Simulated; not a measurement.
**Atomic calculation, with input and output: Rn (charge +1.8)**

System: Z = 85.8 with 84 electrons in the configuration [Xe] 4f14 5d10 6s2 6p4 (high spin).
Method: scalar-relativistic Kohn-Sham, r2SCAN, spin-polarised, spherical densities, finite nucleus (the in-house radial solver).

### Input
```
Z 85.8
configuration [Hg] 6p4
relativity scalar-relativistic
functional r2scan,r2scan
spin polarised
nucleus finite rms 5.6915 fm
c 137.035999084
```

Energies in input and log are in hartree, lengths in bohr (the nuclear radius in fm).

### Log
```
1s      1   1.0000       -3606.66552330
2s      1   1.0000        -657.93787917
2p      1   3.0000        -558.41862777
3s      1   1.0000        -162.16798681
3p      1   3.0000        -133.89510129
3d      1   5.0000        -106.61683580
4s      1   1.0000         -39.35039126
4p      1   3.0000         -30.05562242
4d      1   5.0000         -19.75058852
4f      1   7.0000          -8.53098682
5s      1   1.0000          -8.07312080
5p      1   3.0000          -5.36889006
5d      1   5.0000          -2.33777324
6s      1   1.0000          -1.44387093
6p      1   3.0000          -0.87727524
1s      2   1.0000       -3606.66264498
2s      2   1.0000        -657.93754156
2p      2   3.0000        -558.41711426
3s      2   1.0000        -162.16709440
3p      2   3.0000        -133.89386822
3d      2   5.0000        -106.61554817
4s      2   1.0000         -39.34790330
4p      2   3.0000         -30.05312823
4d      2   5.0000         -19.74772201
4f      2   7.0000          -8.52773737
5s      2   1.0000          -8.06571468
5p      2   3.0000          -5.36411454
5d      2   5.0000          -2.32842880
6s      2   1.0000          -1.37587545
6p      2   1.0000          -0.80150375
Etot -23410.583835305995
Ekin 26807.222531019615
Encl -58650.037272157526
Eh 8850.088784153573
Exc -417.8578783216565
err 7.878168483944789e-07
it 12
```

### Orbitals

```csv
orbital,occupation,energy (eV),⟨r⟩ (bohr),outer maximum (bohr)
1s up,1,−98142.4,0.01509,0.00916
1s down,1,−98142.3,0.01509,0.00916
2s up,1,−17903.4,0.06345,0.0536
2s down,1,−17903.4,0.06345,0.0536
2p up,3,−15195.3,0.05816,0.0450
2p down,3,−15195.3,0.05816,0.0450
3s up,1,−4412.8,0.1636,0.151
3s down,1,−4412.8,0.1636,0.151
3p up,3,−3643.5,0.1664,0.152
3p down,3,−3643.4,0.1664,0.152
3d up,5,−2901.2,0.1511,0.124
3d down,5,−2901.2,0.1511,0.124
4s up,1,−1070.8,0.3579,0.339
4s down,1,−1070.7,0.3579,0.339
4p up,3,−817.855,0.3826,0.359
4p down,3,−817.787,0.3826,0.359
4d up,5,−537.441,0.4001,0.363
4d down,5,−537.363,0.4001,0.363
4f up,7,−232.140,0.4093,0.323
4f down,7,−232.052,0.4093,0.323
5s up,1,−219.681,0.7748,0.724
5s down,1,−219.479,0.7752,0.724
5p up,3,−146.095,0.8762,0.804
5p down,3,−145.965,0.8762,0.805
5d up,5,−63.614,1.085,0.939
5d down,5,−63.360,1.078,0.939
6s up,1,−39.290,1.847,1.66
6s down,1,−37.439,1.829,1.64
6p up,3,−23.872,2.271,2.01
6p down,1,−21.810,2.287,2.00
```

### Slater integrals of the outer shells (hartree)

| integral | value |
| --- | --- |
| F0(6p,6p) | 0.3965 |
| F2(6p,6p) | 0.2176 |
| F0(6p,6s) | 0.4328 |
| G1(6p,6s) | 0.2727 |
| F0(6p,5d) | 0.4848 |
| F2(6p,5d) | 0.1573 |
| G1(6p,5d) | 0.0539 |
| G3(6p,5d) | 0.0484 |
| F0(6s,6s) | 0.4871 |
| F0(6s,5d) | 0.5762 |
| G2(6s,5d) | 0.1084 |
| F0(5d,5d) | 0.8309 |
| F2(5d,5d) | 0.4380 |
| F4(5d,5d) | 0.2953 |

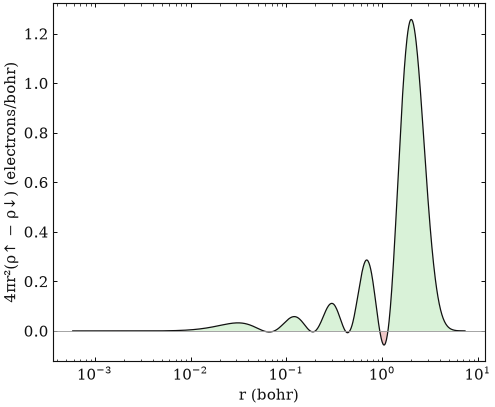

*The radial spin density.*

The curve integrates to 2 unpaired electrons, held by 6p (+2). Its largest value, 1.26 electrons/bohr, lies near r = 2.0 bohr. Regions of the opposite sign hold 0.0080 electrons in all, from the polarisation of filled shells.

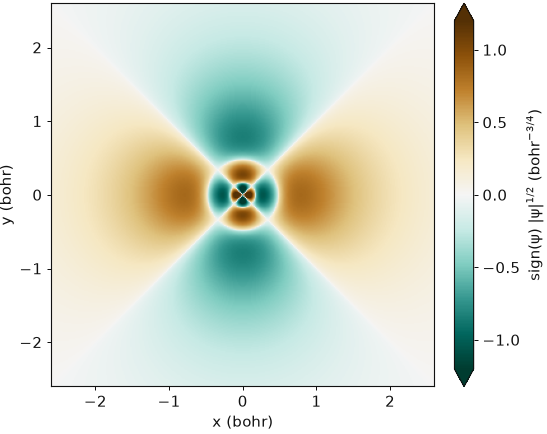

*One occupied orbital of up spin is shown. In the xy plane through the nucleus, the colour gives the signed square root of ψ. The radial function comes from the spherical calculation and is multiplied by a real spherical harmonic; the overall sign is chosen so that the largest lobe of P(r) is positive; at the scalar-relativistic level it is the large component.*

It is 5d(x²−y²) of up spin. It has two nodal planes at 45° to x and y and 2 radial nodes, at r = 0.172 and 0.482 bohr. The outermost maximum of P² lies at 0.939 bohr, ⟨r⟩ = 1.08 bohr, 90 % of the charge lies within 1.61 bohr, and the eigenvalue is −63.6 eV, with 5 electrons in the shell for this spin.

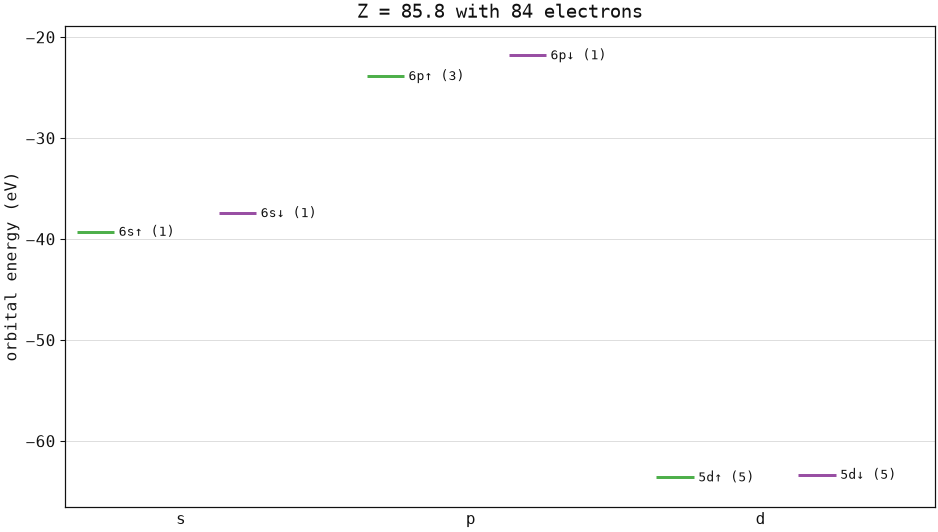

*The outer levels are drawn (occupations in brackets, up spins at the left of each column and down spins at the right).*

The highest occupied level is 6p down at −21.8 eV. The highest 4 occupied levels, from the top down, are 6p down (−21.8 eV), 6p up (−23.9 eV), 6s down (−37.4 eV), 6s up (−39.3 eV). The largest exchange splitting (down less up) among the shells drawn in both spins is that of 6p, 2.06 eV.

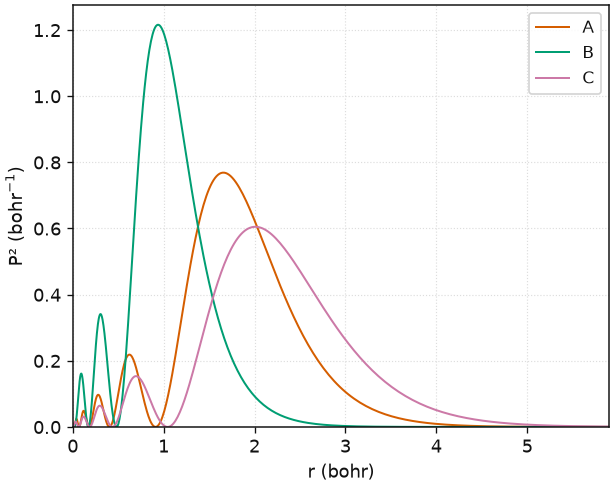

*The radial probability densities P² of 6p up, 6s up and 5d up.*

A is 6s up; B is 5d up; C is 6p up. 5d up: outer maximum at 0.939 bohr, ⟨r⟩ = 1.08 bohr, 2 nodes, eigenvalue −63.6 eV; 6s up: outer maximum at 1.66 bohr, ⟨r⟩ = 1.85 bohr, 5 nodes, eigenvalue −39.3 eV; 6p up: outer maximum at 2.01 bohr, ⟨r⟩ = 2.27 bohr, 4 nodes, eigenvalue −23.9 eV. The innermost lobes are too small to be seen at this scale.

### Summary

| quantity | value |
| --- | --- |
| outcome | converged |
| total energy | −23410.5838 hartree |
| kinetic energy | 26807.2225 hartree |
| electron–nucleus energy | −58650.0373 hartree |
| Hartree energy | 8850.0888 hartree |
| exchange–correlation energy | −417.857878 hartree |
| radius at density 0.001 e/bohr³ | 4.05 bohr |
| SCF iterations | 12 |
| hardware | 1 CPU thread, shared host |

Cost: the run behind this took 0.15 s (wall time) on one thread (processor not recorded).
